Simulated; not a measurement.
**Si2H4Cl: geometry relaxation**

System: Si2H4Cl, multiplicity 2.
Method: r2SCAN/def2-SVP, UKS.

Figures and captions count atoms from 1; the log counts them from 0 in places.

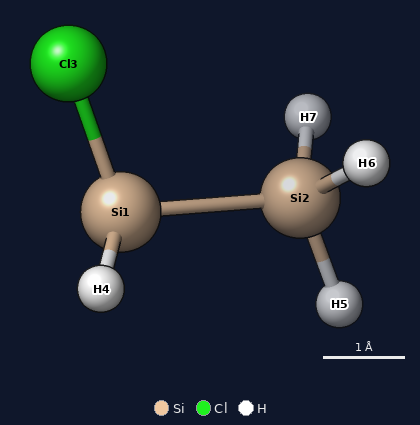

*The input geometry (ball-and-stick view, seen at a tilt; atoms are numbered from 1 in the order of the input).*

Bond lengths as drawn: Cl–Si 2.05 Å, H–Si 1.48 to 1.49 Å and Si–Si 2.34 Å.

Input file
```yaml
crystal:
  periodic: [false, false, false]
  atoms:
    - {symbol: Si, position_ang: [-0.382900, 0.812800, -0.667700]}
    - {symbol: Si, position_ang: [0.539000, -0.793000, 0.761300]}
    - {symbol: Cl, position_ang: [-1.534100, -0.130100, -2.075900]}
    - {symbol: H, position_ang: [0.596600, 1.655400, -1.392300]}
    - {symbol: H, position_ang: [1.355700, -0.131100, 1.812300]}
    - {symbol: H, position_ang: [1.403500, -1.693800, -0.044400]}
    - {symbol: H, position_ang: [-0.556600, -1.574100, 1.389600]}
basis:
  gaussian:
    orbitals: def2-SVP
magnetization:
  spin_polarized: true
  initial_magnetization: 1
hamiltonian:
  xc: {name: r2SCAN}
relax: {}
```

Run on 1 thread of Arm Neoverse V2, 24 GiB of memory available, shared host.

Run as:
```bash
dft run job.yaml --threads 1 --pin off --max-ram 3480MiB --events-out events.jsonl --progress --plain --runs-dir runs
```

Log
```
The last accepted step is kept in runs//last_step.txt (removed where the run ends without a failure and the disk answers)
Functional definition: r2SCAN
  name "r2SCAN"
  parameter k0 = 0.174
  parameter k1 = 0.065
  parameter a1 = 4.9479
  exchange = r2scan_x(k0 = k0, k1 = k1, a1 = a1)
  correlation = r2scan_c
819 factors; their error is unknown
mean field evaluation 1: about -28331.1591 eV, gradient 8.2e0 eV
mean field evaluation 2: about -28331.5688 eV, gradient 4.8e0 eV
mean field evaluation 4: about -28331.7730 eV, gradient 3.5e-1 eV
mean field evaluation 8: about -28331.6954 eV, gradient 8.9e-2 eV
mean field evaluation 16: about -28331.6955 eV, gradient 7.0e-5 eV
mean field -28331.69546497 eV, -1041.1706044247 hartree, gradient 7.0e-5 eV, S^2 0.754262; 0 other end points of the search recorded, 0 dependent functions left out
the calculation of the forces begins
reference -28331.69547516 eV, -1041.1706047991 hartree; 25, 24 occupied and 49, 50 virtual orbitals, 819 factors
relax step   1: F+E_penalty+E_count = -28331.69546497 eV  Δ(F+E_penalty+E_count) = +0.000e0 eV  max|allowed force component| = 5.987e-1 eV/Å  Δτ_max = 0.0000 Å  (29 SCF iters, accepted)
these checks for a lower state are left out or cut short: starts, cluster_reference, orbital_swaps, neighbouring_geometries, increment
819 factors; their error is unknown
mean field -28331.71546853 eV, -1041.1713395421 hartree, gradient 9.8e-6 eV, S^2 0.754189; 0 other end points of the search recorded, 0 dependent functions left out
the calculation of the forces begins
reference -28331.71547876 eV, -1041.1713399181 hartree; 25, 24 occupied and 49, 50 virtual orbitals, 819 factors
relax step   2: F+E_penalty+E_count = -28331.71546853 eV  Δ(F+E_penalty+E_count) = -2.000e-2 eV  max|allowed force component| = 1.086e-1 eV/Å  Δτ_max = 0.0596 Å  (32 SCF iters, accepted)
these checks for a lower state are left out or cut short: starts, cluster_reference, orbital_swaps, neighbouring_geometries, increment
819 factors; their error is unknown
mean field -28331.71822329 eV, -1041.1714407776 hartree, gradient 1.1e-5 eV, S^2 0.754236; 0 other end points of the search recorded, 0 dependent functions left out
the calculation of the forces begins
reference -28331.71823352 eV, -1041.1714411536 hartree; 25, 24 occupied and 49, 50 virtual orbitals, 819 factors
relax step   3: F+E_penalty+E_count = -28331.71822329 eV  Δ(F+E_penalty+E_count) = -2.755e-3 eV  max|allowed force component| = 2.531e-2 eV/Å  Δτ_max = 0.0245 Å  (32 SCF iters, accepted)
these checks for a lower state are left out or cut short: starts, cluster_reference, orbital_swaps, neighbouring_geometries, increment
819 factors; their error is unknown
mean field evaluation 32: about -28331.7183 eV, gradient 9.4e-2 eV
mean field -28331.71832116 eV, -1041.1714443741 hartree, gradient 1.5e-5 eV, S^2 0.754238; 0 other end points of the search recorded, 0 dependent functions left out
the calculation of the forces begins
reference -28331.71833139 eV, -1041.1714447500 hartree; 25, 24 occupied and 49, 50 virtual orbitals, 819 factors
relax step   4: F+E_penalty+E_count = -28331.71832116 eV  Δ(F+E_penalty+E_count) = -9.787e-5 eV  max|allowed force component| = 9.579e-3 eV/Å  Δτ_max = 0.0028 Å  (26 SCF iters, accepted)
```

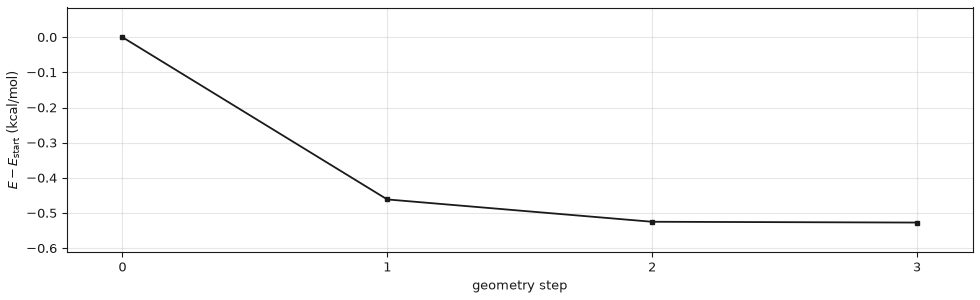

*Progress of the relaxation, step by step (the first geometry is step 0 here and step 1 in the log).*

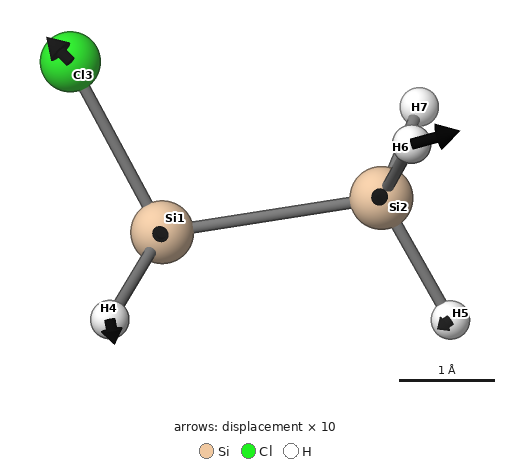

*The starting structure with the displacements as black arrows, magnified 10 times (ball-and-stick view, seen at a tilt). The two geometries are laid on each other by the best rigid fit.*

The largest move after the best rigid fit is that of H6, 0.054 Å. By element the largest moves are H 0.054 Å, Cl 0.038 Å, Si 0.017 Å. Among the contacts that change: Si1–Cl3 2.049 → 2.087 Å, Si1–H4 1.481 → 1.498 Å, Si2–H6 1.486 → 1.496 Å, Si2–H5 1.487 → 1.495 Å. Among the angles that change: Si1–Si2–H6 108.3° → 111.3°. After 3 geometry steps the energy has fallen by 0.53 kcal/mol. The largest force component goes from 0.6 to 0.0096 eV/Å. (Atoms are counted from 1 in the order of the input.)

```
819 factors; their error is unknown
mean field -28331.71832116 eV, -1041.1714443741 hartree, gradient 1.5e-5 eV, S^2 0.754238; 1 other end points of the search recorded, 0 dependent functions left out
the calculation of the forces begins
reference -28331.71833139 eV, -1041.1714447500 hartree; 25, 24 occupied and 49, 50 virtual orbitals, 819 factors
Total energy: -28331.71833139 eV, -1041.1714447500 hartree
Atom 0 at    -0.393429     0.822472    -0.660004 Å, force     0.001093    -0.009579    -0.003687 eV/Å
Atom 1 at     0.547740    -0.795570     0.746860 Å, force     0.002941    -0.006541    -0.008037 eV/Å
Atom 2 at    -1.565267    -0.135207    -2.096872 Å, force     0.001853     0.005646     0.002631 eV/Å
Atom 3 at     0.608670     1.675127    -1.376827 Å, force    -0.003100     0.003173     0.003989 eV/Å
Atom 4 at     1.356329    -0.115674     1.804030 Å, force    -0.001352     0.004107    -0.001929 eV/Å
Atom 5 at     1.425332    -1.735729    -0.018218 Å, force    -0.001080    -0.000688     0.005107 eV/Å
Atom 6 at    -0.558176    -1.569319     1.383930 Å, force    -0.000355     0.003881     0.001926 eV/Å
Dipole moment:     0.178089     0.076674     0.202534 e Å
```

Trajectory as extended XYZ (Å, eV, eV/Å), 4 frames, from step=1 to step=4
```
7
Properties=species:S:1:pos:R:3:forces:R:3 step=1 energy=-28331.69547
Si   -0.3829    0.8128   -0.6677    0.0913   0.2293   0.5987
Si    0.5390   -0.7930    0.7613   -0.0148   0.1436  -0.1481
Cl   -1.5341   -0.1301   -2.0759   -0.4130  -0.3470  -0.4733
H     0.5966    1.6554   -1.3923    0.2439   0.1599  -0.0886
H     1.3557   -0.1311    1.8123    0.0683   0.0646   0.0974
H     1.4035   -1.6938   -0.0444    0.1220  -0.1850  -0.0310
H    -0.5566   -1.5741    1.3896   -0.0977  -0.0655   0.0448
7
Properties=species:S:1:pos:R:3:forces:R:3 step=2 energy=-28331.71547
Si   -0.4044    0.8282   -0.6600    0.0330  -0.1086   0.0439
Si    0.5517   -0.7886    0.7393   -0.0597  -0.0247   0.0005
Cl   -1.5720   -0.1450   -2.0917    0.0255   0.0431   0.0064
H     0.6187    1.6635   -1.3589   -0.0005   0.0732  -0.0860
H     1.3573   -0.1159    1.8000    0.0164   0.0335   0.0271
H     1.4291   -1.7376   -0.0132    0.0049   0.0138  -0.0341
H    -0.5592   -1.5585    1.3674   -0.0197  -0.0304   0.0422
7
Properties=species:S:1:pos:R:3:forces:R:3 step=3 energy=-28331.71822
Si   -0.3927    0.8247   -0.6609   -0.0059  -0.0253   0.0053
Si    0.5465   -0.7948    0.7472    0.0081  -0.0078  -0.0169
Cl   -1.5650   -0.1374   -2.0951    0.0067   0.0124   0.0036
H     0.6100    1.6761   -1.3781   -0.0025   0.0013   0.0010
H     1.3558   -0.1167    1.8047    0.0009   0.0069   0.0015
H     1.4239   -1.7345   -0.0191   -0.0017   0.0029   0.0055
H    -0.5574   -1.5713    1.3842   -0.0055   0.0096   0.0001
7
Properties=species:S:1:pos:R:3:forces:R:3 step=4 energy=-28331.71832
Si   -0.3934    0.8225   -0.6600    0.0011  -0.0096  -0.0037
Si    0.5477   -0.7956    0.7469    0.0029  -0.0065  -0.0080
Cl   -1.5653   -0.1352   -2.0969    0.0019   0.0056   0.0026
H     0.6087    1.6751   -1.3768   -0.0031   0.0032   0.0040
H     1.3563   -0.1157    1.8040   -0.0014   0.0041  -0.0019
H     1.4253   -1.7357   -0.0182   -0.0011  -0.0007   0.0051
H    -0.5582   -1.5693    1.3839   -0.0004   0.0039   0.0019
```

Key numbers

```csv
quantity,value
outcome,converged
total energy,−1041.171445 hartree
basis functions,74
largest force,0.011 eV/Å
⟨S²⟩,0.754
SCF solution under orbital rotations,stable
dipole moment,1.35 D
wall time,35 s
peak memory,0.18 GiB
```
